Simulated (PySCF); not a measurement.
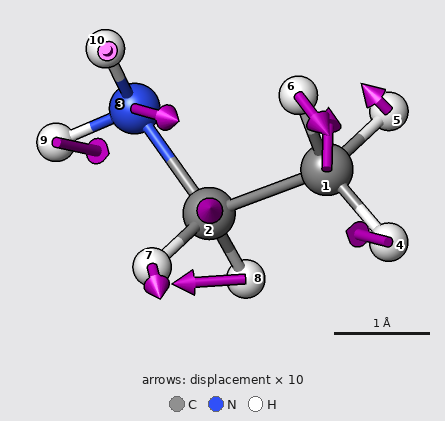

A relaxation of C2H7N. The starting structure is drawn; purple arrows show the displacements, 10 times their true length. The two geometries are superimposed by the best rigid fit.

A ball-and-stick model, seen from a free direction.

The start comes from MMFF94s. Its atoms were then displaced at random by about 0.03 Å.

These are results of PBE0-D3(BJ)/def2-SVP geometry optimisation, gas phase in PySCF 2.14.0, density-fitted response routines, not measurements. 

**Describe the change and its energy.**

The atom that moves furthest after the best rigid fit is H9 (0.10 Å). Largest moves by element: H 0.10 Å, N 0.08 Å, C 0.08 Å. Among the contacts that change: C1–H5 1.172 → 1.100 Å, N3–H9 0.962 → 1.017 Å, N3–H10 1.067 → 1.019 Å, C2–N3 1.497 → 1.450 Å. Bond angles that change, for instance: C2–C1–H4 118.2° → 111.5°, H5–C1–H6 102.6° → 107.6°, C2–N3–H10 105.4° → 110.1°. After 7 geometry steps the energy has fallen by 37.7 kJ/mol. Cost: 9.4 s on 1 thread of Arm Neoverse V2, on a shared host.
